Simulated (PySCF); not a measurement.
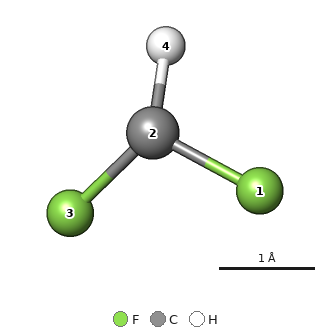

Fig. 1: The structure as given in the input (ball-and-stick view, seen at a tilt; atoms are numbered from 1 in the order of the input).

Single-point calculation of CHF$_{2}$

System: CHF$_{2}$, multiplicity 2.
Method: revPBE/def2-SVPD, UKS (PySCF 2.14.0).

The geometry was optimised with PBE0-D4/def2-TZVP.

Input (run.py):
```python
from pyscf import gto, dft

system = gto.M(
    atom='''
F     -1.319103    -0.648624     2.023581
C      0.088175     0.118044     0.110477
F      1.959228    -1.472707    -0.334134
H      0.665607     2.092586     0.222848
''',
    verbose=3,
    spin=1,
    unit='bohr',
    basis='def2-svpd',
    max_memory=1860,
)

mf = dft.UKS(system)
mf.xc = 'revpbe'
mf.conv_tol = 1e-10
mf.grids.level = 5
mf.kernel()
if not mf.converged:
    mf = mf.newton().run(mf.mo_coeff, mf.mo_occ)

energy = mf.e_tot
print(f'total energy: {energy:.8f} hartree')
```

Run on 1 thread of Arm Neoverse V2, 112 GiB of memory available, shared host.

Launched with:
```bash
OMP_NUM_THREADS=1 python run.py
```

Output:
```
[file] SyntaxWarning: invalid escape sequence '\W'
  S = {(paw_set(r)[0], bool(re.search(r"spin_orbit\W+true|paw_fr", str((r.get("files") or {}).get("input") or "")) or re.search("(?i)spin.orbit\W+(value\W+)?(true|yes)|value\W+spin-orbit", json.dumps(r.get("inputs"), default=str)))) for r in records}

WARN: HOMO -0.156901468853101 >= LUMO -0.156901468853101

converged SCF energy = -238.078908128852  <S^2> = 0.75190703  2S+1 = 2.0019061
total energy: -238.07890813 hartree
```

Key numbers:

```tsv
quantity	value
outcome	converged
total energy	−238.078908 hartree
basis functions	74
⟨S²⟩	0.752
dipole moment	1.23 D
wall time	13 s
peak memory	0.36 GiB
```
